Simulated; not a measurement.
**TiGa2: a trial structure relaxed**

Where does this trial cell of TiGa2 go when cell and atoms are let free?

Program: an electronic-structure code. Level of theory: DFT PBE, scalar-relativistic, plane waves, PAW. These are calculated values, not measurements.

## (1) Starting point

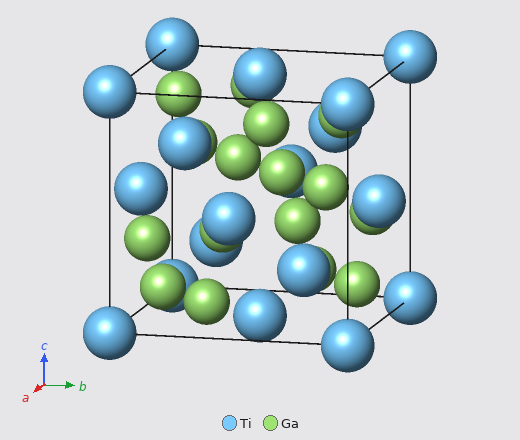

Start, viewed slightly off an axis; titanium blue, gallium green. Atoms on the faces are drawn again on the opposite ones. The cell drawn here is the conventional one.

Coordinates:

```cif
data_structure
_symmetry_space_group_name_H-M 'P 1'
_symmetry_Int_Tables_number 1
_cell_length_a 5.3813
_cell_length_b 5.3813
_cell_length_c 5.3813
_cell_angle_alpha 60.000
_cell_angle_beta 60.000
_cell_angle_gamma 60.000
_cell_volume 110.19
loop_
_atom_site_label
_atom_site_type_symbol
_atom_site_fract_x
_atom_site_fract_y
_atom_site_fract_z
_atom_site_occupancy
Ti1 Ti 0.25000 0.25000 0.25000 1
Ti2 Ti 0.00000 0.00000 0.00000 1
Ga1 Ga 0.62500 0.62500 0.62500 1
Ga2 Ga 0.62500 0.62500 0.12500 1
Ga3 Ga 0.62500 0.12500 0.62500 1
Ga4 Ga 0.12500 0.62500 0.62500 1
```

A structure generator made this guess: random cell by space group and Wyckoff sites (Fd-3m, No. 227). The dimensions are guesses.

## (2) The guess as it stands, on a coarse mesh

The input, input.yaml:

```yaml
crystal:
  lattice:
    - [0.0, 3.80518621, 3.80518621]
    - [3.80518621, 0.0, 3.80518621]
    - [3.80518621, 3.80518621, 0.0]
  atoms:
    - { symbol: Ti, position: [0.25, 0.25, 0.25] }
    - { symbol: Ti, position: [0.0, 0.0, 0.0] }
    - { symbol: Ga, position: [0.625, 0.625, 0.625] }
    - { symbol: Ga, position: [0.625, 0.625, 0.125] }
    - { symbol: Ga, position: [0.625, 0.125, 0.625] }
    - { symbol: Ga, position: [0.125, 0.625, 0.625] }
basis:
  ecutwfc: 420
kpoints:
  mp_grid: { grid: [4, 4, 4] }
hamiltonian:
  xc: pbe
scf:
  occupations: { method: gaussian, width: 0.1 }
  lower_state_search: "off"
output:
  forces: true
  stress: true
  eigenvalues: true
```

Started as:

```console
> dft run input.yaml --threads 1 --pin off --max-ram 2560MiB --backend cpu --events-out ev --progress --plain --runs-dir out
```

Output:

```text
[... 32 lines left out ...]
SCF 1 converged in 6 iterations: F = -20132.428396 eV  dr2 = 6.55e-8
SCF converged after 6 iterations
Free energy (F): -20132.428396 eV
Harris-Foulkes:  -20132.428396 eV  (|F-HF|=5.13e-9)
Internal energy: -20132.426430 eV  (E = F + TS)
E sigma→0 (E₀):  -20132.427413 eV
Entropy (-TS):   -0.001966 eV (-0.328 meV/atom)
Fermi energy:    11.110755 eV
--- Per-component energies (eV) ---
  E_band       = -464.604312
  E_kinetic    = 996.566604
  E_local      = -8959.915411  (includes V_loc(G=0)·N_el)
  E_nonlocal   = 1714.332840
  E_hartree    = 4119.230924
  E_xc         = -467.841674
  E_vxc        = -471.289772  (∫ρ·V_xc dr)
  E_paw        = -10048.233769  (= ΣΔE_a)
  E_vpaw       = -1982.770535  (= ΣTr[D̂ρ^β])
  E_aug_tail   = -0.000209  (compensation charges beyond the density's cutoff)
  E_ewald      = -7486.565735
  E_smearing   = -0.001966  (= −TS)
  E_closure    = 0.000000  (closes the sum)
  Σ components = -20132.428396   (vs F -20132.428396, Δ=0.00e0)
--- Forces (eV/Å), atoms counted from 1 ---
  atom   1  Ti     0.00000000    -0.00000000     0.00000000
  atom   2  Ti     0.00000000    -0.00000000     0.00000000
  atom   3  Ga     0.00000000    -0.00000000     0.00000000
  atom   4  Ga     0.00000000    -0.00000000     0.00000000
  atom   5  Ga     0.00000000    -0.00000000    -0.00000000
  atom   6  Ga     0.00000000     0.00000000     0.00000000
  max |Σ_I F_I| component: 3.47e-18 eV/Å
--- Stress (GPa, compression-positive) ---
      -11.367109       0.000000      -0.000000
        0.000000     -11.367109      -0.000000
       -0.000000      -0.000000     -11.367109
  P = ⅓ Tr σ = -11.3671 GPa (-113.671 kbar)
--- Band table (eV; the first three rows and the last of 8) ---
  k-point 0: bands = ["-46.2905", "-46.2740", "-22.5511", "-22.5511", "-22.5511", "-22.4981", "-22.4981", "-22.4981", "-4.4483", "-4.2207", "-4.2207", "-4.2207", "-4.1641", "-4.1641", "-3.9686", "-3.9686", "-3.9686", "-3.8024", "-3.8024", "-3.8024", "-3.7959", "-3.7959", "-3.7959", "-3.7887", "-3.7887", "-3.6235", "-3.6235", "-3.6235", "0.2805", "6.6163", "7.6493", "7.6493", "7.6493", "8.1670", "8.1670", "8.1670", "9.0011", "9.0011", "11.6099", "11.9532", "11.9532", "11.9532", "12.4424", "12.4424", "13.5139"]
  k-point 1: bands = ["-46.2887", "-46.2757", "-22.5538", "-22.5538", "-22.5499", "-22.4998", "-22.4954", "-22.4954", "-4.3872", "-4.2004", "-4.1886", "-4.1886", "-4.1170", "-4.1170", "-3.9684", "-3.9466", "-3.9466", "-3.8686", "-3.8317", "-3.8317", "-3.8031", "-3.7999", "-3.7999", "-3.7936", "-3.7936", "-3.6961", "-3.6961", "-3.6235", "0.6951", "4.5758", "6.9372", "6.9372", "7.2602", "8.6686", "8.6686", "9.7456", "9.7456", "10.1963", "11.7638", "12.0570", "12.0570", "12.3207", "12.3207", "12.4777", "12.8699"]
  k-point 2: bands = ["-46.2863", "-46.2781", "-22.5562", "-22.5562", "-22.5489", "-22.5013", "-22.4930", "-22.4930", "-4.3246", "-4.1739", "-4.1739", "-4.1351", "-3.9884", "-3.9677", "-3.9669", "-3.9669", "-3.9600", "-3.9600", "-3.8719", "-3.8719", "-3.8400", "-3.8400", "-3.8038", "-3.7947", "-3.7947", "-3.7757", "-3.7757", "-3.6235", "1.4658", "3.0094", "6.6017", "6.6017", "7.0565", "8.8770", "8.8770", "10.3880", "10.3880", "10.4633", "11.9579", "11.9579", "12.2942", "12.4383", "12.4383", "12.5882", "12.5882"]
  k-point 7: bands = ["-46.2822", "-46.2822", "-22.5618", "-22.5618", "-22.5249", "-22.5249", "-22.4879", "-22.4879", "-4.1684", "-4.1684", "-4.1435", "-4.1435", "-4.0078", "-4.0078", "-3.9835", "-3.9835", "-3.9056", "-3.9056", "-3.8993", "-3.8993", "-3.8452", "-3.8452", "-3.8010", "-3.8010", "-3.8009", "-3.8009", "-3.7534", "-3.7534", "2.4083", "2.4083", "5.2998", "5.2998", "9.1917", "9.1917", "9.3932", "9.3932", "10.8973", "10.8973", "11.4946", "11.4946", "11.9232", "11.9232", "12.8558", "12.8558", "12.9421"]
```

Run time: 2.7 s. Hardware: 1 thread of Arm Neoverse V1, shared host; peak memory 0.37 GiB.

The probe gives pressure -11.4 GPa, largest force 0.00 eV/Å, gap on this mesh 0.33 eV. A cheap, loose relaxation comes first.

## (3) A loose first relaxation

Edit input.yaml of step 2 so:

```diff
@@ -25 +25,6 @@
   eigenvalues: true
+relax:
+  adjacent_minimum: "off"
+  f_tol: 0.04
+  max_steps: 70
+  cell: { stress_tol: 0.4 }
```

Started as:

```console
> dft run input.yaml --threads 1 --pin off --max-ram 2560MiB --backend cpu --events-out ev --progress --plain --runs-dir out
```

Output:

```text
Warning: RAYON_NUM_THREADS=1 ignored (pool sized by the plan → 1); use --threads N
Engine: dft, aarch64-unknown-linux-gnu
Pseudopotentials: kind: paw
Pseudopotential: Ti, paw, valence charge 12, recommended cutoff 420 eV (normal), Ti.paw
Pseudopotential: Ga, paw, valence charge 13, recommended cutoff 420 eV (normal), Ga.paw
Functional definition: PBE
  parameter kappa = 0.804
  parameter beta = 0.06672455060314922
  exchange = pbe_x(kappa = kappa, mu = beta*pi^2/3)
  correlation = pbe_c(beta = beta)
Crystal: 6 atoms, lattice volume = 110.194 Å³
Basis set: ecut = 420 eV, 2109 PW (Γ), exchange–correlation on 72×72×72 points (8 copies of the dense FFT grid, shifted against one another)
Bands: 46, of which v1, the nominal top of the filled ones, is band 38 counted from 1 (37 counted from 0)
Symmetry: 48 space group operations
Space group: Fd-3m (ITA 227), of the structure as read, at distance tolerance 4.8e-5 Å
k-points: 8 of 64
Non-local potential: Ti, projectors of the file, l = 0: 3, l = 1: 2, l = 2: 3, l = 3: 1
Non-local potential: Ga, projectors of the file, l = 0: 2, l = 1: 2, l = 2: 3, l = 3: 1
PAW form: soft (Blöchl's): semilocal exchange-correlation on the pseudo side does not see the compensation charge
PAW one-centre angular grid: Ti, 590 points (default); XC on 64 Gauss nodes
PAW one-centre angular grid: Ga, 590 points (default); XC on 64 Gauss nodes
Initial density: superposition of atomic densities (neutral atoms: chi_scale 0, normalization atom), corrected by the library's trained network
Initial wavefunctions: pseudopotential atomic-orbital guess
Functional: x = pbe(κ = 0.804, μ = 0.2195149727645171), c = pbe(β = 0.06672455060314922)
SCF iter   1: F=—  HF=-20132.429406 eV  |F-HF|=—  |Δ(HF+E_count)|=         —  Δρ=2.64e-3  dr2=9.42e-3  ethr=1.77e-3  ⟨swp⟩=5.9  Hψ=1453  notcnv=0
preconditioner: auto → Resta (q_TF=auto, 2.564 Å⁻¹)  ε∞=5.8  [insulator: Δε(μ)=0.327 eV  Ē_g=12.542 eV  σ=0.100 eV  W_gap=0.98  n_scr=26 (ndim 8)  ℏωp=27.4 eV  f_vac=0.000  D(μ)=0.45/eV (n_scr^D=0)  ε∞_Penn≈5.8]
SCF iter   2: F=—  HF=-20132.428375 eV  |F-HF|=—  |Δ(HF+E_count)|=   1.03e-3  Δρ=1.14e-3  dr2=1.48e-3  ethr=1.24e-5  ⟨swp⟩=1.5  Hψ=438  notcnv=0
SCF iter   3: F=—  HF=-20132.428416 eV  |F-HF|=—  |Δ(HF+E_count)|=   4.13e-5  Δρ=3.83e-4  dr2=1.22e-4  ethr=1.95e-6  ⟨swp⟩=3.0  Hψ=652  notcnv=0
SCF iter   4: F=—  HF=-20132.428391 eV  |F-HF|=—  |Δ(HF+E_count)|=   2.52e-5  Δρ=1.83e-4  dr2=3.43e-5  ethr=1.60e-7  ⟨swp⟩=2.0  Hψ=543  notcnv=0
SCF iter   5: F=—  HF=-20132.428397 eV  |F-HF|=—  |Δ(HF+E_count)|=   5.75e-6  Δρ=5.98e-5  dr2=3.24e-6  ethr=4.51e-8  ⟨swp⟩=2.4  Hψ=590  notcnv=0
SCF iter   6: F=-20132.428396 eV  HF=-20132.428396 eV  |F-HF|=4.92e-9  |Δ(HF+E_count)|=   1.91e-7  Δρ=8.20e-6  dr2=6.56e-8  ethr=1.32e-10  ⟨swp⟩=7.2  Hψ=1825  notcnv=0
SCF 1 converged in 6 iterations: F = -20132.428396 eV  dr2 = 6.56e-8
relax step   1: F+E_penalty+E_count = -20132.42839635 eV  Δ(F+E_penalty+E_count) = +0.000e0 eV  max|allowed force component| = 3.180e-18 eV/Å  Δτ_max = 0.0000 Å  P = -11.367 GPa  Ω = 110.194 Å³  (6 SCF iters, dr2 threshold 1.00e-7 eV, accepted)
Crystal: 6 atoms, lattice volume = 94.851 Å³
Basis set: ecut = 420 eV, 1837 PW (Γ), exchange–correlation on 72×72×72 points (8 copies of the dense FFT grid, shifted against one another)
Initial density: handed on by an earlier stage of this run
Initial wavefunctions: those handed on with the density
iter 1 solved again at ethr=3.49e-4 eV; its pass at ethr=3.10e-3 eV (dr2=2.66e-1 eV) is discarded
SCF iter   1: F=—  HF=-20133.128375 eV  |F-HF|=—  |Δ(HF+E_count)|=         —  Δρ=1.00e-2  dr2=2.65e-1  ethr=3.49e-4  ⟨swp⟩=1.0  Hψ=1743  notcnv=0
preconditioner: auto → Resta (q_TF=auto, 2.629 Å⁻¹)  ε∞=6.3  [insulator: Δε(μ)=0.561 eV  Ē_g=12.812 eV  σ=0.100 eV  W_gap=1.00  n_scr=26 (ndim 8)  ℏωp=29.5 eV  f_vac=0.000  D(μ)=0.00/eV (n_scr^D=0)  ε∞_Penn≈6.3]
SCF iter   2: F=—  HF=-20133.082264 eV  |F-HF|=—  |Δ(HF+E_count)|=   4.61e-2  Δρ=4.63e-3  dr2=5.06e-2  ethr=3.49e-4  ⟨swp⟩=2.2  Hψ=513  notcnv=0
SCF iter   3: F=—  HF=-20133.069316 eV  |F-HF|=—  |Δ(HF+E_count)|=   1.29e-2  Δρ=2.01e-3  dr2=6.13e-3  ethr=6.66e-5  ⟨swp⟩=2.1  Hψ=592  notcnv=0
SCF iter   4: F=—  HF=-20133.066614 eV  |F-HF|=—  |Δ(HF+E_count)|=   2.70e-3  Δρ=6.32e-4  dr2=2.53e-4  ethr=8.06e-6  ⟨swp⟩=2.0  Hψ=604  notcnv=0
SCF iter   5: F=—  HF=-20133.066726 eV  |F-HF|=—  |Δ(HF+E_count)|=   1.11e-4  Δρ=1.34e-4  dr2=9.02e-6  ethr=3.33e-7  ⟨swp⟩=2.0  Hψ=608  notcnv=0
SCF iter   6: F=—  HF=-20133.066724 eV  |F-HF|=—  |Δ(HF+E_count)|=   1.68e-6  Δρ=3.01e-5  dr2=7.93e-7  ethr=1.19e-8  ⟨swp⟩=2.0  Hψ=673  notcnv=0
SCF iter   7: F=-20133.066724 eV  HF=-20133.066724 eV  |F-HF|=1.23e-8  |Δ(HF+E_count)|=   2.23e-7  Δρ=4.82e-6  dr2=8.86e-9  ethr=7.89e-10  ⟨swp⟩=6.0  Hψ=1576  notcnv=0
SCF 2 converged in 7 iterations: F = -20133.066724 eV  dr2 = 8.86e-9
relax step   2: F+E_penalty+E_count = -20133.06672422 eV  Δ(F+E_penalty+E_count) = -6.383e-1 eV  max|allowed force component| = 2.891e-17 eV/Å  Δτ_max = 0.0000 Å  P = -0.118 GPa  Ω = 94.851 Å³  energy of the carried Pulay correction = +4.193e-3 eV  (7 SCF iters, dr2 threshold 6.00e-7 eV, accepted)
Initial wavefunctions: pseudopotential atomic-orbital guess (no wavefunctions were taken with the density)
iter 1 solved again at ethr=4.34e-8 eV; its pass at ethr=3.10e-3 eV (dr2=3.30e-5 eV) is discarded
SCF iter   1: F=—  HF=-20133.062042 eV  |F-HF|=—  |Δ(HF+E_count)|=         —  Δρ=2.15e-4  dr2=1.33e-5  ethr=4.34e-8  ⟨swp⟩=3.0  Hψ=2211  notcnv=0
preconditioner: auto → Resta (q_TF=auto, 2.629 Å⁻¹)  ε∞=6.1  [insulator: Δε(μ)=0.545 eV  Ē_g=13.124 eV  σ=0.100 eV  W_gap=1.00  n_scr=26 (ndim 8)  ℏωp=29.5 eV  f_vac=0.000  D(μ)=0.00/eV (n_scr^D=0)  ε∞_Penn≈6.1]
SCF iter   2: F=—  HF=-20133.062038 eV  |F-HF|=—  |Δ(HF+E_count)|=   4.64e-6  Δρ=2.13e-4  dr2=1.94e-5  ethr=1.74e-8  ⟨swp⟩=2.0  Hψ=589  notcnv=0
SCF iter   3: F=—  HF=-20133.062036 eV  |F-HF|=—  |Δ(HF+E_count)|=   1.44e-6  Δρ=4.93e-5  dr2=1.05e-6  ethr=1.74e-8  ⟨swp⟩=2.0  Hψ=587  notcnv=0
SCF iter   4: F=—  HF=-20133.062044 eV  |F-HF|=—  |Δ(HF+E_count)|=   7.94e-6  Δρ=7.42e-6  dr2=2.89e-8  ethr=1.38e-9  ⟨swp⟩=2.0  Hψ=608  notcnv=0
SCF iter   5: F=—  HF=-20133.062044 eV  |F-HF|=—  |Δ(HF+E_count)|=   1.19e-7  Δρ=2.53e-6  dr2=2.96e-9  ethr=3.80e-11  ⟨swp⟩=2.0  Hψ=597  notcnv=0
SCF iter   6: F=-20133.062044 eV  HF=-20133.062044 eV  |F-HF|=3.64e-11  |Δ(HF+E_count)|=   5.08e-9  Δρ=3.87e-7  dr2=3.87e-11  ethr=3.90e-12  ⟨swp⟩=4.0  Hψ=1270  notcnv=0
SCF 3 converged in 6 iterations: F = -20133.062044 eV  dr2 = 3.87e-11
relax step   3: F+E_penalty+E_count = -20133.06204421 eV  Δ(F+E_penalty+E_count) = +4.680e-3 eV  max|allowed force component| = 1.503e-17 eV/Å  Δτ_max = 0.0000 Å  P = -0.113 GPa  Ω = 94.851 Å³  stress off target by 1.13e-1 GPa  SCF on the basis re-selected at this cell (its energy is not comparable with the rows above)  (6 SCF iters)
basis re-selected at this cell: Δ(F+E_penalty+E_count) = +4.680e-3 eV, ΔP = +0.005 GPa vs the last step (what re-selecting the basis moved, of the pressure what is left beyond the Pulay correction that the steps carried, after the strain that the cell walked since its last selection, with what the two solves' SCF thresholds leave and, on support functions, any second-order correction that the steps lacked; it is no measure of the basis error at this ecutwfc). This SCF's stress stands 1.13e-1 GPa from its target on what of the cell is left free (relax.cell.stress_tol is 4.00e-1 GPa) and its largest allowed force component is 1.50e-17 eV/Å (relax.f_tol is 4.00e-2 eV/Å): within both
SCF converged after 6 iterations
Free energy (F): -20133.062044 eV
Harris-Foulkes:  -20133.062044 eV  (|F-HF|=3.64e-11)
Internal energy: -20133.062026 eV  (E = F + TS)
E sigma→0 (E₀):  -20133.062035 eV
Entropy (-TS):   -0.000018 eV (-0.003 meV/atom)
Fermi energy:    13.439648 eV
--- Per-component energies (eV) ---
  E_band       = -304.855791
  E_kinetic    = 1010.731311
  E_local      = -8361.644451  (includes V_loc(G=0)·N_el)
  E_nonlocal   = 1712.753846
  E_hartree    = 3896.741557
  E_xc         = -475.092088
  E_vxc        = -481.133043  (∫ρ·V_xc dr)
  E_paw        = -10046.312130  (= ΣΔE_a)
  E_vpaw       = -1979.046792  (= ΣTr[D̂ρ^β])
  E_aug_tail   = -0.000139  (compensation charges beyond the density's cutoff)
  E_ewald      = -7870.239932
  E_smearing   = -0.000018  (= −TS)
  E_closure    = -0.000000  (closes the sum)
  Σ components = -20133.062044   (vs F -20133.062044, Δ=0.00e0)
--- Forces (eV/Å), atoms counted from 1 ---
  atom   1  Ti     0.00000000    -0.00000000    -0.00000000
  atom   2  Ti    -0.00000000     0.00000000     0.00000000
  atom   3  Ga     0.00000000    -0.00000000    -0.00000000
  atom   4  Ga     0.00000000     0.00000000    -0.00000000
  atom   5  Ga     0.00000000     0.00000000    -0.00000000
  atom   6  Ga     0.00000000    -0.00000000     0.00000000
  max |Σ_I F_I| component: 6.94e-18 eV/Å
--- Stress (GPa, compression-positive) ---
       -0.113448      -0.000000      -0.000000
       -0.000000      -0.113448      -0.000000
       -0.000000      -0.000000      -0.113448
  P = ⅓ Tr σ = -0.1134 GPa (-1.134 kbar)
--- Band table (eV; the first three rows and the last of 8) ---
  k-point 0: bands = ["-43.7298", "-43.6971", "-20.0266", "-20.0266", "-20.0266", "-19.9365", "-19.9365", "-19.9365", "-2.6692", "-2.3100", "-2.3100", "-2.3100", "-2.2128", "-2.2128", "-1.9470", "-1.9470", "-1.9470", "-1.7002", "-1.7002", "-1.7002", "-1.7001", "-1.7001", "-1.7001", "-1.6815", "-1.6815", "-1.4529", "-1.4529", "-1.4529", "1.5146", "8.1480", "9.9155", "9.9155", "9.9155", "9.9216", "9.9216", "9.9216", "10.8073", "10.8073", "14.3004", "14.6101", "14.6101", "14.6101", "15.0317", "15.0317", "16.3345", "16.3345"]
  k-point 1: bands = ["-43.7263", "-43.7005", "-20.0316", "-20.0316", "-20.0256", "-19.9387", "-19.9315", "-19.9315", "-2.5770", "-2.2815", "-2.2599", "-2.2599", "-2.1517", "-2.1517", "-1.9476", "-1.9149", "-1.9149", "-1.8067", "-1.7452", "-1.7452", "-1.7046", "-1.7046", "-1.7013", "-1.6884", "-1.6884", "-1.5591", "-1.5591", "-1.4529", "1.9777", "6.1846", "8.9367", "8.9367", "8.9571", "10.5025", "10.5025", "11.8054", "11.8054", "12.3975", "14.3573", "14.7570", "14.7570", "14.8672", "14.8672", "15.1224", "15.5068", "15.5068"]
  k-point 2: bands = ["-43.7216", "-43.7053", "-20.0362", "-20.0362", "-20.0254", "-19.9403", "-19.9270", "-19.9270", "-2.4792", "-2.2341", "-2.2341", "-2.1924", "-1.9805", "-1.9479", "-1.9443", "-1.9443", "-1.9353", "-1.9353", "-1.8042", "-1.8042", "-1.7570", "-1.7570", "-1.7025", "-1.6920", "-1.6920", "-1.6761", "-1.6761", "-1.4529", "2.8578", "4.4555", "8.5620", "8.5620", "8.7537", "10.7590", "10.7590", "12.4978", "12.4978", "12.6700", "14.4013", "14.4013", "14.8654", "15.1901", "15.1901", "15.2703", "15.2703", "16.2621"]
  k-point 7: bands = ["-43.7134", "-43.7134", "-20.0468", "-20.0468", "-19.9823", "-19.9823", "-19.9175", "-19.9175", "-2.2458", "-2.2458", "-2.1924", "-2.1924", "-2.0061", "-2.0061", "-1.9705", "-1.9705", "-1.8549", "-1.8549", "-1.8450", "-1.8450", "-1.7677", "-1.7677", "-1.7071", "-1.7071", "-1.6995", "-1.6995", "-1.6409", "-1.6409", "3.8611", "3.8611", "7.0409", "7.0409", "11.2268", "11.2268", "11.3693", "11.3693", "13.1034", "13.1034", "13.8136", "13.8136", "14.3649", "14.3649", "15.5289", "15.5289", "15.9436", "15.9436"]
--- Relaxed structure (2 steps of the walk, 2 accepted, 1 SCFs on fresh bases) ---
  F+E_penalty+E_count = -20133.06204421 eV   max|allowed force component| = 1.503e-17 eV/Å   (the final SCF, on the basis selected at the relaxed cell)
  cell:  # Å, volume = 94.8510 Å³
    - [1.0190744065791178e-33, 3.6196833822625, 3.6196833822625]
    - [3.6196833822625, 2.2929174148030154e-34, 3.6196833822625]
    - [3.6196833822625, 3.6196833822625, -7.643058049343386e-35]
  atoms:
    - { symbol: Ti, position: [0.25, 0.25, 0.25] }
    - { symbol: Ti, position: [2.547140197372899e-34, -3.890457343292285e-35, -2.5787735038344513e-34] }
    - { symbol: Ga, position: [0.625, 0.625, 0.625] }
    - { symbol: Ga, position: [0.625, 0.625, 0.12499999999999989] }
    - { symbol: Ga, position: [0.625, 0.12499999999999989, 0.625] }
    - { symbol: Ga, position: [0.12499999999999989, 0.625, 0.625] }
```

It took 8.9 s on 1 thread of Arm Neoverse V1, shared host; peak memory 0.39 GiB.

The steps of the relaxation:

```
step  energy from step 1 (eV/cell)  largest force component (eV/Å)  pressure (GPa)  volume (Å³)
   1                        0.0000                          0.0000          -11.37       110.19
   2                       -0.6383                          0.0000           -0.12        94.85
   3                       -0.6336                          0.0000           -0.11        94.85
```

Step 1 is the start. Step 3 repeats the geometry before it on a plane-wave basis chosen anew for that cell, so its energy need not be comparable with the rows above.

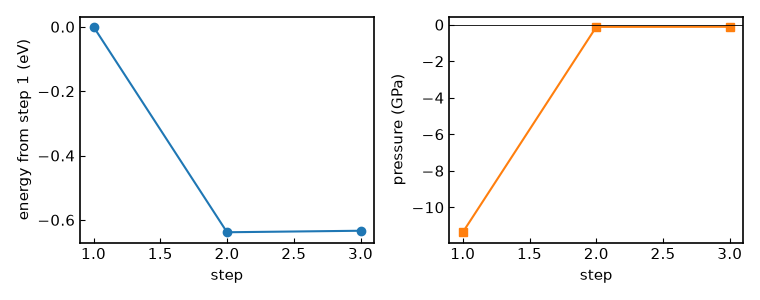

Energy and pressure along the relaxation.

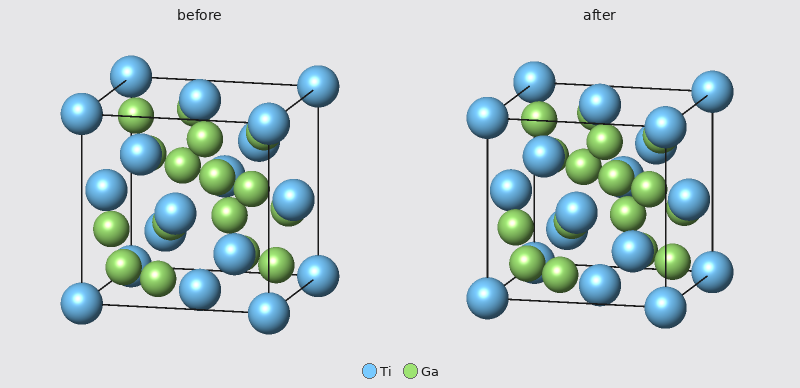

The structure before (left) and after (right) the relaxation, drawn at the same scale.

Lengths and angles in the start's conventional setting:

|  | before | after | change |
| --- | --- | --- | --- |
| a (Å) | 7.610 | 7.239 | -4.9 % |
| b (Å) | 7.610 | 7.239 | -4.9 % |
| c (Å) | 7.610 | 7.239 | -4.9 % |
| volume (Å³/atom) | 18.37 | 15.81 | -13.9 % |
| shortest distance (Å) | 2.691 | 2.560 | -4.9 % |
| space group (0.01 Å) | Fd-3m | Fd-3m | same |

The run keeps the 48 symmetry operations of the start, so it could not have lowered the symmetry.

(Continued in part 2 of 2.)
